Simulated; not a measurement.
```xyz
8
charge 0, multiplicity 1
Al   -1.2431    0.2364   -0.3255
C    -0.3630   -0.7473   -1.7360
F    -2.1912   -0.5409    0.7818
S    -1.0649    2.3923   -0.0839
H     0.2224   -0.0907   -2.3833
H     0.3091   -1.5039   -1.3210
H    -1.0935   -1.2743   -2.3564
H    -1.8640    2.3984    0.9977
```

Describe the molecule in this file.

Formula CH4AlFS. The point group is Cs. Coordination: 1 Al trigonal planar; 1 C tetrahedral; 1 S bent.

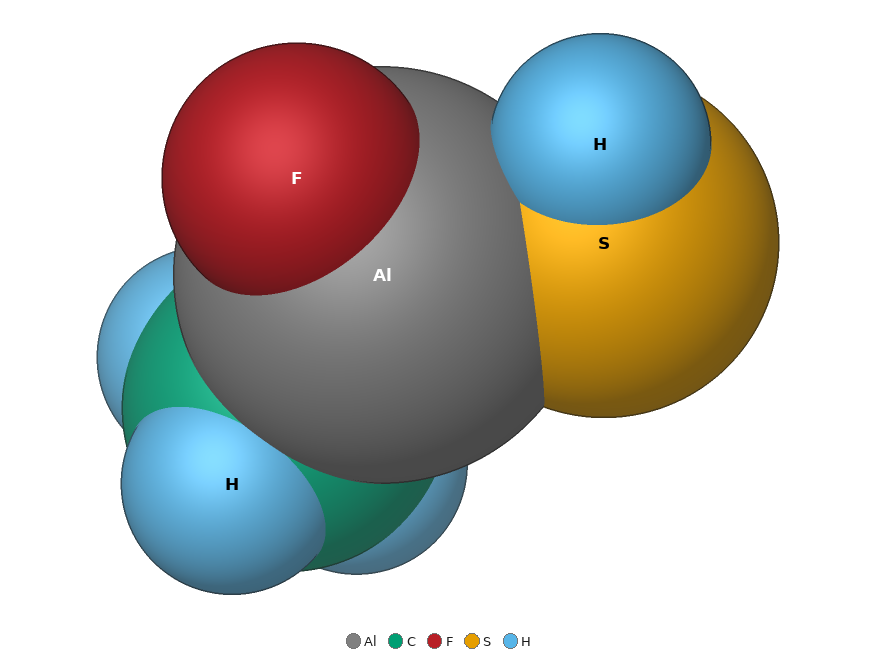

Source: calculation with the program.

Timing: the r2SCAN0-D4/def2-TZVPP run behind this (8 atoms in its input) took 1.6 s of wall time on 8 threads of Arm Neoverse V2. The host was shared with other jobs. The program was a development build.
